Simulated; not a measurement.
**From contact to tunnelling in a linear Ni chain**

How fast does the current decay across a gap in a linear Ni chain?

Method: DFT PBE, plane waves, PAW; relaxation of a chain's period, in the first sound run; inputs show where later runs differ.

### 1. Set-up

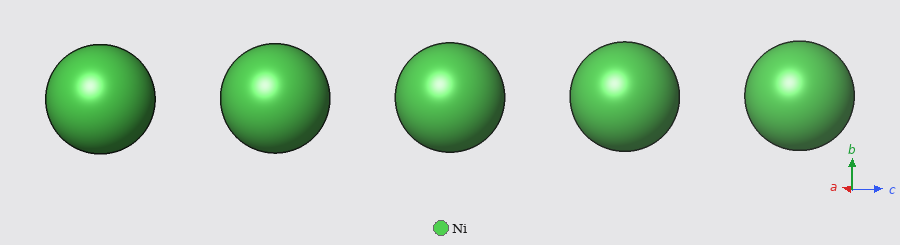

The starting structure, seen from the side, with the c axis across the page (nickel green). 1×1×4 cells are drawn. Some periodic images of atoms are drawn too.

The cell holds 1 atom: 1 Ni. Its edges and angles: a = 7.500 Å, b = 7.500 Å, c = 2.306 Å, α = 90.0°, β = 90.0°, γ = 90.0°. Vacuum lies along a and b. The structure's axis is c.

Coordinates:

```cif
data_structure
_symmetry_space_group_name_H-M 'P 1'
_symmetry_Int_Tables_number 1
_cell_length_a 7.5000
_cell_length_b 7.5000
_cell_length_c 2.3064
_cell_angle_alpha 90.000
_cell_angle_beta 90.000
_cell_angle_gamma 90.000
_cell_volume 129.73
loop_
_atom_site_label
_atom_site_type_symbol
_atom_site_fract_x
_atom_site_fract_y
_atom_site_fract_z
_atom_site_occupancy
Ni1 Ni 0.50000 0.50000 0.00000 1
```

### 2. The relaxed wire

Band widths follow the bond lengths, so the chain is relaxed first. The atoms and the third cell vector are free; the box across stays fixed as vacuum. Moments are seeded so that a magnetic state can form if it lies lower. A Fermi-Dirac smearing is set since the result may be a metal. The pressure printed is a third of the stress's trace over the whole box, vacuum included; only the stress along the axis is relaxed.

File input.yaml:

```yaml
crystal:
  lattice:
    - [7.5, 0.0, 0.0]
    - [0.0, 7.5, 0.0]
    - [0.0, 0.0, 2.3064]
  atoms:
    - { symbol: Ni, position: [0.5, 0.5, 0.0], spin: 1.0 }
magnetization:
  spin_polarized: true
kpoints:
  mp_grid: { grid: [1, 1, 35] }
scf:
  occupations: { method: fermi_dirac, width: 0.05 }
hamiltonian:
  xc: pbe
relax:
  cell: { fix: [a, b, alpha, beta, gamma] }
  max_steps: 60
```

Command:

```
> dft run input.yaml --threads 4 --pin off --max-ram 8192MiB --backend cpu --events-out ev --progress --plain --runs-dir out
```

Numbers of over 12 decimals in the logs are rounded to 6 here.

Log:

```text
Engine: dft, aarch64-unknown-linux-gnu
Pseudopotentials: kind: paw
Pseudopotential: Ni, paw, valence charge 18, recommended cutoff 420 eV (normal), Ni.paw
Functional definition: PBE
  parameter kappa = 0.804
  parameter beta = 0.066725
  exchange = pbe_x(kappa = kappa, mu = beta*pi^2/3)
  correlation = pbe_c(beta = beta)
Crystal: 1 atoms, lattice volume = 129.735 Å³
Basis set: ecut = 420 eV, 2527 PW (Γ), exchange–correlation on 108×108×32 points (8 copies of the dense FFT grid, shifted against one another)
Bands: 14, of which v1, the nominal top of the filled ones, is band 9 counted from 1 (8 counted from 0)
Symmetry: 16 space group operations
Space group: P4/mmm (ITA 123), of the structure as read, at distance tolerance 5.1e-5 Å
Magnetic group: BNS 123.339 (UNI 999), of the structure as read, at distance tolerance 5.1e-5 Å
k-points: 18 of 35
Non-local potential: Ni, projectors of the file, l = 0: 3, l = 1: 2, l = 2: 3, l = 3: 1
PAW form: soft (Blöchl's): semilocal exchange-correlation on the pseudo side does not see the compensation charge
PAW one-centre angular grid: Ni, 590 points (default); XC on 64 Gauss nodes
Initial density: superposition of atomic densities (neutral atoms: chi_scale 0, normalization atom)
Starting moments: Σ|m| = 1 μB on 1 of 1 site
Initial wavefunctions: pseudopotential atomic-orbital guess
Functional: x = pbe(κ = 0.804, μ = 0.219515), c = pbe(β = 0.066725)
SCF iter   1: F=—  HF=-5835.688371 eV  |F-HF|=—  |Δ(HF+E_count)|=         —  Δρ=3.26e-2 (↑3.26e-2 ↓1.11e-2)  dr2=1.77e0  dr2_m=1.90e-1  M=1.238 μB ∫|m|=1.242 μB  β_m=0.30  ethr=3.10e-3  ⟨swp⟩=5.3  Hψ=2947  notcnv=0
Mixer restart at iter 1: flushing history
preconditioner: auto → LDOS  [metal: Δε(μ)=0.020 eV  Ē_g=6.635 eV  σ=0.050 eV  W_gap=0.10  n_scr=20 (ndim 8)  ℏωp=10.3 eV  f_vac=0.709  D(μ)=5.74/eV (n_scr^D=38)]
spin=Collinear: LDOS preconditioning applied to the charge; magnetization (m = ρ↑ − ρ↓) channel mixes plain (no charge-response kernel on spin).
SCF iter   2: F=—  HF=-5836.140544 eV  |F-HF|=—  |Δ(HF+E_count)|=   4.52e-1  Δρ=1.87e-2 (↑1.87e-2 ↓7.13e-3)  dr2=4.54e-1  dr2_m=1.37e-1  M=1.289 μB ∫|m|=1.296 μB  β_m=0.49  ethr=3.10e-3  ⟨swp⟩=2.3  Hψ=1143  notcnv=0  defer=8
SCF iter   3: F=—  HF=-5836.739192 eV  |F-HF|=—  |Δ(HF+E_count)|=   5.99e-1  Δρ=4.94e-3 (↑4.94e-3 ↓4.02e-3)  dr2=8.00e-2  dr2_m=4.51e-3  M=1.225 μB ∫|m|=1.256 μB  β_m=0.57  ethr=2.52e-3  ⟨swp⟩=2.9  Hψ=955  notcnv=0  defer=8
SCF iter   4: F=—  HF=-5836.880120 eV  |F-HF|=—  |Δ(HF+E_count)|=         —  Δρ=3.13e-3 (↑1.47e-3 ↓3.13e-3)  dr2=3.61e-3  dr2_m=5.74e-3  M=1.199 μB ∫|m|=1.233 μB  β_m=0.57  ethr=4.44e-4  ⟨swp⟩=2.7  Hψ=1026  notcnv=0  defer=8
Mixer restart at iter 4: flushing history
SCF iter   5: F=—  HF=-5836.892268 eV  |F-HF|=—  |Δ(HF+E_count)|=   1.21e-2  Δρ=1.80e-3 (↑1.15e-3 ↓1.80e-3)  dr2=7.09e-4  dr2_m=2.21e-3  M=1.196 μB ∫|m|=1.228 μB  β_m=0.79  ethr=2.01e-5  ⟨swp⟩=2.0  Hψ=947  notcnv=0  defer=8
SCF iter   6: F=—  HF=-5836.898437 eV  |F-HF|=—  |Δ(HF+E_count)|=   6.17e-3  Δρ=1.75e-3 (↑3.81e-4 ↓1.75e-3)  dr2=2.27e-3  dr2_m=7.51e-4  M=1.180 μB ∫|m|=1.210 μB  β_m=0.83  ethr=3.94e-6  ⟨swp⟩=2.0  Hψ=1027  notcnv=0  defer=10
SCF iter   7: F=—  HF=-5836.898624 eV  |F-HF|=—  |Δ(HF+E_count)|=   1.86e-4  Δρ=1.35e-3 (↑7.71e-5 ↓1.35e-3)  dr2=2.94e-4  dr2_m=5.58e-4  M=1.183 μB ∫|m|=1.212 μB  β_m=0.68  ethr=3.94e-6  ⟨swp⟩=2.1  Hψ=945  notcnv=0  defer=10
SCF iter   8: F=-5836.903317 eV  HF=-5836.901741 eV  |F-HF|=1.58e-3  |Δ(HF+E_count)|=   3.12e-3  Δρ=2.24e-3 (↑1.26e-4 ↓2.24e-3)  dr2=7.57e-4  dr2_m=1.55e-3  M=1.185 μB ∫|m|=1.214 μB  β_m=0.35  ethr=1.63e-6  ⟨swp⟩=2.0  Hψ=934  notcnv=0  defer=10
SCF iter   9: F=-5836.906213 eV  HF=-5836.905033 eV  |F-HF|=1.18e-3  |Δ(HF+E_count)|=   3.29e-3  Δρ=1.93e-3 (↑6.21e-5 ↓1.93e-3)  dr2=5.96e-4  dr2_m=1.16e-3  M=1.187 μB ∫|m|=1.218 μB  β_m=0.96  ethr=1.63e-6  ⟨swp⟩=2.0  Hψ=900  notcnv=0  defer=10
SCF iter  10: F=-5836.899981 eV  HF=-5836.899146 eV  |F-HF|=8.35e-4  |Δ(HF+E_count)|=   5.89e-3  Δρ=1.64e-3 (↑8.97e-5 ↓1.64e-3)  dr2=4.29e-4  dr2_m=8.05e-4  M=1.184 μB ∫|m|=1.213 μB  β_m=0.96  ethr=1.63e-6  ⟨swp⟩=2.0  Hψ=1078  notcnv=0  defer=10  recentre
SCF iter  11: F=-5836.907559 eV  HF=-5836.907537 eV  |F-HF|=2.13e-5  |Δ(HF+E_count)|=   8.39e-3  Δρ=3.52e-4 (↑3.79e-5 ↓3.52e-4)  dr2=3.39e-5  dr2_m=3.58e-5  M=1.192 μB ∫|m|=1.225 μB  β_m=0.97  ethr=1.63e-6  ⟨swp⟩=2.4  Hψ=1048  notcnv=0  defer=10
SCF iter  12: F=-5836.907084 eV  HF=-5836.906352 eV  |F-HF|=7.32e-4  |Δ(HF+E_count)|=   1.19e-3  Δρ=1.56e-3 (↑9.65e-6 ↓1.56e-3)  dr2=3.76e-4  dr2_m=7.25e-4  M=1.189 μB ∫|m|=1.221 μB  β_m=0.97  ethr=1.88e-7  ⟨swp⟩=2.5  Hψ=1219  notcnv=0  defer=10  recentre
SCF iter  13: F=-5836.905408 eV  HF=-5836.899144 eV  |F-HF|=6.26e-3  |Δ(HF+E_count)|=   7.21e-3  Δρ=4.53e-3 (↑4.09e-5 ↓4.53e-3)  dr2=3.18e-3  dr2_m=6.16e-3  M=1.196 μB ∫|m|=1.233 μB  β_m=0.97  ethr=1.88e-7  ⟨swp⟩=3.1  Hψ=1264  notcnv=0  defer=10  recentre
SCF iter  14: F=-5836.907573 eV  HF=-5836.907566 eV  |F-HF|=6.85e-6  |Δ(HF+E_count)|=   8.42e-3  Δρ=1.98e-4 (↑6.12e-6 ↓1.98e-4)  dr2=5.99e-6  dr2_m=1.19e-5  M=1.191 μB ∫|m|=1.224 μB  β_m=0.76  ethr=1.88e-7  ⟨swp⟩=3.0  Hψ=1457  notcnv=0  defer=10
SCF iter  15: F=-5836.907576 eV  HF=-5836.907575 eV  |F-HF|=9.78e-7  |Δ(HF+E_count)|=   8.83e-6  Δρ=5.81e-5 (↑1.71e-6 ↓5.81e-5)  dr2=6.05e-7  dr2_m=1.04e-6  M=1.192 μB ∫|m|=1.224 μB  β_m=0.87  ethr=3.33e-8  ⟨swp⟩=2.7  Hψ=831  notcnv=0  defer=10
SCF iter  16: F=-5836.907576 eV  HF=-5836.907576 eV  |F-HF|=1.38e-7  |Δ(HF+E_count)|=   9.60e-7  Δρ=2.28e-5 (↑1.29e-6 ↓2.28e-5)  dr2=9.28e-8  dr2_m=1.53e-7  M=1.192 μB ∫|m|=1.224 μB  β_m=0.94  ethr=3.36e-9  ⟨swp⟩=1.8  Hψ=547  notcnv=0  defer=10
SCF iter  17: F=-5836.907576 eV  HF=-5836.907576 eV  |F-HF|=1.63e-8  |Δ(HF+E_count)|=   1.90e-7  Δρ=7.65e-6 (↑8.08e-7 ↓7.65e-6)  dr2=1.13e-8  dr2_m=1.74e-8  M=1.192 μB ∫|m|=1.224 μB  β_m=0.74  ethr=5.16e-10  ⟨swp⟩=2.8  Hψ=858  notcnv=0  defer=10
SCF iter  18: F=-5836.907576 eV  HF=-5836.907576 eV  |F-HF|=2.39e-9  |Δ(HF+E_count)|=   3.04e-8  Δρ=4.82e-6 (↑3.28e-7 ↓4.82e-6)  dr2=5.19e-9  dr2_m=7.23e-9  M=1.192 μB ∫|m|=1.224 μB  ethr=6.28e-11  ⟨swp⟩=1.7  Hψ=1616  notcnv=0
at 2 of the mixer's solves, the last at iteration 8, it left a direction of its history that read negative out of its fit and stepped the other way along it
SCF 1 converged in 18 iterations: F = -5836.907576 eV  dr2 = 5.19e-9
  greatest PAW one-centre occupation: 1.002 electrons in one spin orbital (limit 2), on the Ni atom at site 0 (counted from 0), in its partial waves of l = 1
[...]
SCF iter   6: F=—  HF=-5836.955575 eV  |F-HF|=—  |Δ(HF+E_count)|=   1.52e-5  Δρ=1.22e-4 (↑4.17e-5 ↓1.22e-4)  dr2=1.73e-5  dr2_m=2.68e-6  M=1.141 μB ∫|m|=1.182 μB  β_m=0.80  ethr=7.10e-8  ⟨swp⟩=2.1  Hψ=646  notcnv=0
SCF iter   7: F=—  HF=-5836.955578 eV  |F-HF|=—  |Δ(HF+E_count)|=   2.42e-6  Δρ=3.24e-5 (↑1.01e-5 ↓3.24e-5)  dr2=9.85e-7  dr2_m=2.23e-7  M=1.140 μB ∫|m|=1.182 μB  β_m=0.80  ethr=7.10e-8  ⟨swp⟩=2.1  Hψ=690  notcnv=0
SCF iter   8: F=—  HF=-5836.955578 eV  |F-HF|=—  |Δ(HF+E_count)|=   2.79e-7  Δρ=4.77e-6 (↑2.41e-6 ↓4.77e-6)  dr2=8.00e-9  dr2_m=8.61e-9  M=1.140 μB ∫|m|=1.182 μB  β_m=0.90  ethr=5.47e-9  ⟨swp⟩=2.9  Hψ=993  notcnv=0
SCF iter   9: F=-5836.955578 eV  HF=-5836.955578 eV  |F-HF|=9.84e-10  |Δ(HF+E_count)|=   9.71e-9  Δρ=1.32e-6 (↑3.63e-7 ↓1.32e-6)  dr2=1.58e-9  dr2_m=5.57e-10  M=1.140 μB ∫|m|=1.182 μB  ethr=4.44e-11  ⟨swp⟩=2.8  Hψ=1894  notcnv=0
SCF 3 converged in 9 iterations: F = -5836.955578 eV  dr2 = 1.58e-9
relax step   3: F+E_penalty+E_count = -5836.95557788 eV  Δ(F+E_penalty+E_count) = -2.090e-2 eV  max|allowed force component| = 0.000e0 eV/Å  Δτ_max = 0.0000 Å  P = +0.158 GPa  Ω = 120.984 Å³  energy of the carried Pulay correction = +4.844e-4 eV  fix = [a, b, alpha, beta, gamma]  reactions: a -0.119, b -0.119 GPa  (9 SCF iters, dr2 threshold 1.00e-7 eV, accepted)
[...]
relax step   4: F+E_penalty+E_count = -5836.95913545 eV  Δ(F+E_penalty+E_count) = -3.558e-3 eV  max|allowed force component| = 0.000e0 eV/Å  Δτ_max = 0.0000 Å  P = -0.072 GPa  Ω = 122.615 Å³  energy of the carried Pulay correction = +3.928e-4 eV  fix = [a, b, alpha, beta, gamma]  reactions: a -0.119, b -0.119 GPa  (8 SCF iters, dr2 threshold 1.00e-7 eV, accepted)
Basis set: ecut = 420 eV, 2431 PW (Γ), exchange–correlation on 108×108×30 points (8 copies of the dense FFT grid, shifted against one another)
Initial wavefunctions: pseudopotential atomic-orbital guess (no wavefunctions were taken with the density)
iter 1 solved again at ethr=1.67e-7 eV; its pass at ethr=3.10e-3 eV (dr2=3.01e-5 eV) is discarded
SCF iter   1: F=—  HF=-5836.958609 eV  |F-HF|=—  |Δ(HF+E_count)|=         —  Δρ=1.02e-4 (↑3.48e-5 ↓1.02e-4)  dr2=1.23e-5  dr2_m=1.92e-6  M=1.158 μB ∫|m|=1.195 μB  β_m=0.65  ethr=1.67e-7  ⟨swp⟩=3.0  Hψ=4265  notcnv=0
preconditioner: auto → LDOS  [metal: Δε(μ)=0.048 eV  Ē_g=6.867 eV  σ=0.050 eV  W_gap=0.24  n_scr=8 (ndim 8)  ℏωp=10.6 eV  f_vac=0.740  D(μ)=2.55/eV (n_scr^D=20)]
spin=Collinear: LDOS preconditioning applied to the charge; magnetization (m = ρ↑ − ρ↓) channel mixes plain (no charge-response kernel on spin).
SCF iter   2: F=—  HF=-5836.958607 eV  |F-HF|=—  |Δ(HF+E_count)|=   1.73e-6  Δρ=5.09e-5 (↑5.09e-5 ↓4.53e-5)  dr2=8.20e-6  dr2_m=1.60e-8  M=1.157 μB ∫|m|=1.194 μB  β_m=0.57  ethr=6.83e-8  ⟨swp⟩=2.1  Hψ=806  notcnv=0
SCF iter   3: F=—  HF=-5836.958605 eV  |F-HF|=—  |Δ(HF+E_count)|=   2.05e-6  Δρ=3.28e-5 (↑1.74e-5 ↓3.28e-5)  dr2=5.34e-7  dr2_m=5.36e-7  M=1.157 μB ∫|m|=1.194 μB  β_m=0.57  ethr=4.56e-8  ⟨swp⟩=2.3  Hψ=656  notcnv=0
SCF iter   4: F=—  HF=-5836.958606 eV  |F-HF|=—  |Δ(HF+E_count)|=   7.76e-7  Δρ=2.31e-5 (↑2.31e-5 ↓7.49e-6)  dr2=7.65e-7  dr2_m=1.06e-7  M=1.157 μB ∫|m|=1.194 μB  β_m=0.60  ethr=2.97e-9  ⟨swp⟩=2.0  Hψ=899  notcnv=0
SCF iter   5: F=—  HF=-5836.958606 eV  |F-HF|=—  |Δ(HF+E_count)|=   5.07e-7  Δρ=1.19e-5 (↑1.19e-5 ↓4.55e-6)  dr2=2.09e-7  dr2_m=3.01e-8  M=1.157 μB ∫|m|=1.194 μB  β_m=0.80  ethr=2.97e-9  ⟨swp⟩=1.7  Hψ=584  notcnv=0
SCF iter   6: F=—  HF=-5836.958606 eV  |F-HF|=—  |Δ(HF+E_count)|=   1.37e-8  Δρ=3.72e-6 (↑3.72e-6 ↓1.45e-6)  dr2=2.28e-8  dr2_m=2.17e-9  M=1.157 μB ∫|m|=1.194 μB  β_m=0.59  ethr=1.16e-9  ⟨swp⟩=1.6  Hψ=547  notcnv=0
SCF iter   7: F=—  HF=-5836.958606 eV  |F-HF|=—  |Δ(HF+E_count)|=   2.01e-8  Δρ=5.17e-7 (↑3.41e-7 ↓5.17e-7)  dr2=4.07e-10  dr2_m=6.24e-11  M=1.157 μB ∫|m|=1.194 μB  β_m=0.79  ethr=1.27e-10  ⟨swp⟩=2.1  Hψ=625  notcnv=0
SCF iter   8: F=—  HF=-5836.958606 eV  |F-HF|=—  |Δ(HF+E_count)|=   1.61e-8  Δρ=2.00e-7 (↑2.00e-7 ↓1.32e-7)  dr2=5.63e-11  dr2_m=8.93e-12  M=1.157 μB ∫|m|=1.194 μB  β_m=0.70  ethr=2.26e-12  ⟨swp⟩=2.1  Hψ=701  notcnv=0
SCF iter   9: F=—  HF=-5836.958606 eV  |F-HF|=—  |Δ(HF+E_count)|=  8.19e-12  Δρ=1.09e-7 (↑2.82e-8 ↓1.09e-7)  dr2=2.47e-12  dr2_m=4.14e-12  M=1.157 μB ∫|m|=1.194 μB  β_m=0.85  ethr=1.00e-12  ⟨swp⟩=1.6  Hψ=525  notcnv=0
SCF iter  10: F=—  HF=-5836.958606 eV  |F-HF|=—  |Δ(HF+E_count)|=  7.28e-12  Δρ=6.10e-8 (↑1.39e-8 ↓6.10e-8)  dr2=7.49e-13  dr2_m=1.36e-12  M=1.157 μB ∫|m|=1.194 μB  β_m=0.93  ethr=1.00e-12  ⟨swp⟩=1.2  Hψ=510  notcnv=0
SCF iter  11: F=-5836.958606 eV  HF=-5836.958606 eV  |F-HF|=1.82e-12  |Δ(HF+E_count)|=  7.28e-12  Δρ=1.07e-7 (↑1.60e-8 ↓1.07e-7)  dr2=7.05e-12  dr2_m=3.36e-12  M=1.157 μB ∫|m|=1.194 μB  ethr=1.00e-12  ⟨swp⟩=3.6  Hψ=1844  notcnv=0
SCF 5 converged in 11 iterations: F = -5836.958606 eV  dr2 = 7.05e-12
relax step   5: F+E_penalty+E_count = -5836.95860603 eV  Δ(F+E_penalty+E_count) = +5.294e-4 eV  max|allowed force component| = 0.000e0 eV/Å  Δτ_max = 0.0000 Å  P = -0.070 GPa  Ω = 122.615 Å³  fix = [a, b, alpha, beta, gamma]  reactions: a -0.117, b -0.117 GPa  stress off target by 2.52e-2 GPa on what of the cell is left free  SCF on the basis re-selected at this cell (its energy is not comparable with the rows above)  (11 SCF iters)
basis re-selected at this cell: Δ(F+E_penalty+E_count) = +5.294e-4 eV, ΔP = +0.002 GPa vs the last step (what re-selecting the basis moved, of the pressure what is left beyond the Pulay correction that the steps carried, after the strain that the cell walked since its last selection, with what the two solves' SCF thresholds leave and, on support functions, any second-order correction that the steps lacked; it is no measure of the basis error at this ecutwfc). The dense FFT grid was sized anew with the basis: this SCF ran on 54×54×15 points, the steps before it on 54×54×16, so part of this shift can come from that change (see relax.cell in the input reference). [rest of the remark cut]
SCF converged after 11 iterations
Magnetization: 1.1566 μB (9.5783 up, 8.4217 down)
Absolute magnetization: 1.1937 μB (∫|ρ↑−ρ↓|, with the PAW one-centre terms)
Spin contamination: 0.0077 ħ² per cell (⟨S²⟩ above its minimum at these occupations)
Per-site moments (μB) at R_I (Å): [(1.111399, 0.899180)]
Free energy (F): -5836.958606 eV
Harris-Foulkes:  -5836.958606 eV  (|F-HF|=1.82e-12)
Internal energy: -5836.936977 eV  (E = F + TS)
E sigma→0 (E₀):  -5836.947791 eV
Entropy (-TS):   -0.021629 eV (-21.629 meV/atom)
Fermi energy:    -2.877176 eV
--- Per-component energies (eV) ---
  E_band       = -649.893661
  E_kinetic    = 280.133497
  E_local      = -8338.552808  (includes V_loc(G=0)·N_el)
  E_nonlocal   = 644.447618
  E_hartree    = 3702.675975
  E_xc         = -80.639743
  E_vxc        = -103.546106  (∫ρ·V_xc dr)
  E_paw        = -1636.616103  (= ΣΔE_a)
  E_vpaw       = -537.728600  (= ΣTr[D̂ρ^β])
  E_aug_tail   = 0.000532  (compensation charges beyond the density's cutoff)
  E_ewald      = -408.385944
  E_smearing   = -0.021629  (= −TS)
  E_closure    = 0.000000  (closes the sum)
  Σ components = -5836.958606   (vs F -5836.958606, Δ=0.00e0)
--- Forces (eV/Å), atoms counted from 1 ---
  atom   1  Ni     0.00000000     0.00000000     0.00000000
  max |Σ_I F_I| component: 1.77e-28 eV/Å
--- Stress (GPa, compression-positive) ---
       -0.117445       0.000000       0.000000
        0.000000      -0.117445       0.000000
        0.000000       0.000000       0.025201
  P = ⅓ Tr σ = -0.0699 GPa (-0.699 kbar)
--- Relaxed structure (4 steps of the walk, 4 accepted, 1 SCFs on fresh bases) ---
  F+E_penalty+E_count = -5836.95860603 eV   max|allowed force component| = 0.000e0 eV/Å   (the final SCF, on the basis selected at the relaxed cell)
  cell:  # Å, volume = 122.6154 Å³
    - [7.5, 0.0, 0.0]
    - [0.0, 7.5, 0.0]
    - [0.0, 0.0, 2.179829]
  atoms:
    - { symbol: Ni, position: [0.5, 0.5, 0.0] }
```

It took 13 s on 4 threads of Arm Neoverse N1, shared host; peak memory 0.42 GiB; 45 s of CPU time.

Relaxation path:

```
step  energy less that of the first step (eV)  largest force component (eV/Å)  pressure (GPa)  volume (Å³)
   1                                   0.0000                          0.0000           -0.78       129.73
   2                                  -0.0271                          0.0000           -0.60       127.39
   3                                  -0.0480                          0.0000            0.16       120.98
   4                                  -0.0516                          0.0000           -0.07       122.62
  5*                                  -0.0510                          0.0000           -0.07       122.62
```

Relaxation steps marked * repeat the geometry before them on a plane-wave basis chosen anew for their cell, so energy and pressure can jump there.

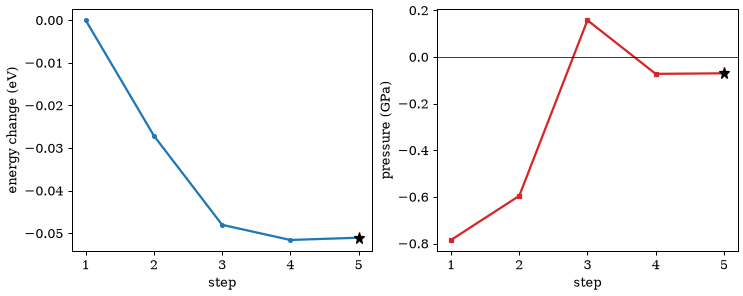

Energy and pressure along the relaxation. Stars mark steps on a basis chosen anew.

```
cell as run  before  after  change
      c (Å)   2.306  2.180  -5.5 %
```

Final coordinates:

```
Ni
1.0
     7.50000    0.00000    0.00000
     0.00000    7.50000    0.00000
     0.00000    0.00000    2.17983
Ni
1
Cartesian
  3.7500 3.7500 0.0000
```

This step gave:

| Property | Result |
| --- | --- |
| energy at zero smearing | -5836.9478 eV |
| total moment | 1.157 μB |
| absolute moment | 1.194 μB |
| cell length along the wire | 2.180 Å |

Site moment by atom:

```
atom  site moment (μB)
 Ni1              1.11
```

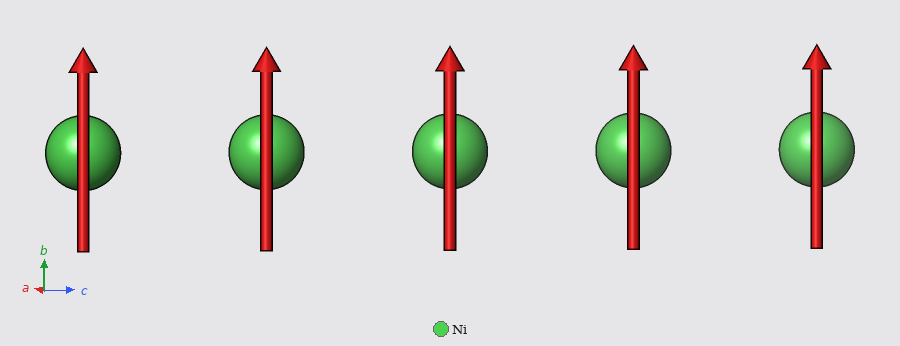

Site moment as arrows, the longest 1.11 μB. Up and down stand for the sign. Arrows give size and sign along the axis of quantisation, drawn up and down the page. 1×1×4 cells are drawn. Some periodic images of atoms are drawn too.

The cell's length comes to 2.180 Å with an absolute moment of 1.19 μB a cell.

(Part 1 of 5 ends here.)

[Logs are printed without paths, hosts, clocks, repeated set-up lines and the standing remarks that a program may print on its own settings, such as how far it seeks lower states.]

[Hosts, paths, dates, database ids (printed as entryN), source tags and the programs' standing remarks are cut or masked in the printed files.]
